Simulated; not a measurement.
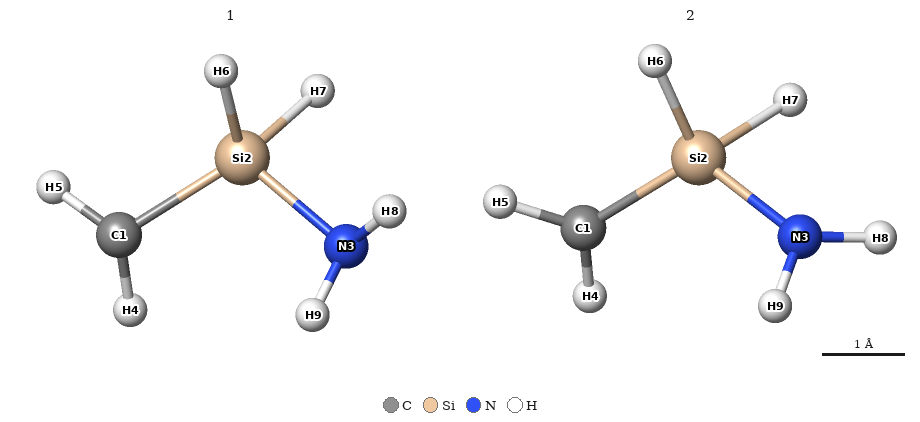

Two geometries of CH$_{6}$NSi (charge −1), drawn at one scale. One is the start of a relaxation, the other its converged end. Style: ball-and-stick. Shown at a tilt.

Level of theory: RKS PBE/6-31G. Set-up: no spin polarisation; force threshold 0.015 eV/Å; at most 40 steps.

**Which geometry has the lower energy?**

Structure 2 is the relaxed one. The run prepares an end point of a later path (inversion) calculation, from a guessed geometry. H8 moves most after the best rigid fit: 0.80 Å. Largest moves by element: H 0.80 Å, N 0.44 Å, C 0.34 Å, Si 0.10 Å. Among the contacts that change: Si2–H7 1.531 → 1.585 Å, Si2–N3 1.785 → 1.839 Å, Si2–H6 1.524 → 1.552 Å, N3–H8 1.012 → 1.023 Å. Among the angles between lasting bonds that change: C1–Si2–H7 133.9° → 124.0°, C1–Si2–N3 109.4° → 118.7°, Si2–C1–H4 114.7° → 123.8°. The energy falls by 50.8 kJ/mol in 16 accepted moves (18 points after the start). Largest force component: 0.88 eV/Å at the start, 0.0077 eV/Å at the end. The line search rejected the trial steps at points 5, 8 of the run.

Limits of the set-up: the basis has no diffuse functions, which an anion needs.

The PBE/6-31G relaxation behind this (9 atoms in its input) needed 28 s on one thread (processor not recorded). Launch command: `dft run input.yaml --threads 1 --pin off --max-ram 2048MiB --backend cpu --events-out ev --progress --plain --runs-dir out`. The program was a development build.
